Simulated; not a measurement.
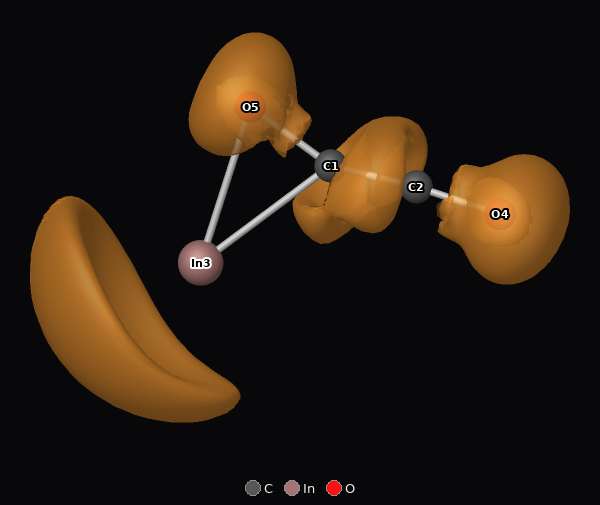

Figure. C$_{2}$InO$_{2}$ (SMILES O=[C-][C-]1[O][In+]1) (charge −1). Isosurface of the electron localisation function at 0.75 (orange), seen at a tilt. Core shells and regions of very low density are left out.

Geometry: r2SCAN-D4/def2-SVPD; core potentials replace the inner electrons of In.

Computed with isolated molecule in a Gaussian basis; Kohn-Sham density functional theory, functional PBE0.

```xyz
5

C    -0.0185   -0.1702    0.8954
C    -0.9106   -0.2109   -0.0417
In    1.7363   -1.5025    1.2647
O    -1.8567   -0.4585   -0.7707
O     0.8847    0.5617    1.5847
```

**What do the ELF domains correspond to?**

The surface consists of one region between bonded C–C atoms (shared pairs), two regions on O in which the atom's valence shell and bonds are merged and one lobe on In, pointing away from the bonds (lone pairs). Profiles from the grid: C–O (1.22 Å): the ELF peaks at about 0.85 between the atoms: a short, multiple covalent bond. C–C (1.29 Å): the ELF peaks at about 0.85 between the atoms; a multiple bond.

Cost: the run behind this (5 atoms in its input) took 7.2 s of wall time on 2 threads of Arm Neoverse V1. Command: `dft run input.yaml --threads 2 --pin off --max-ram 4350MiB --events-out events.jsonl --progress --plain --runs-dir runs`. The host was shared, so the time is rough. The program was a development build.
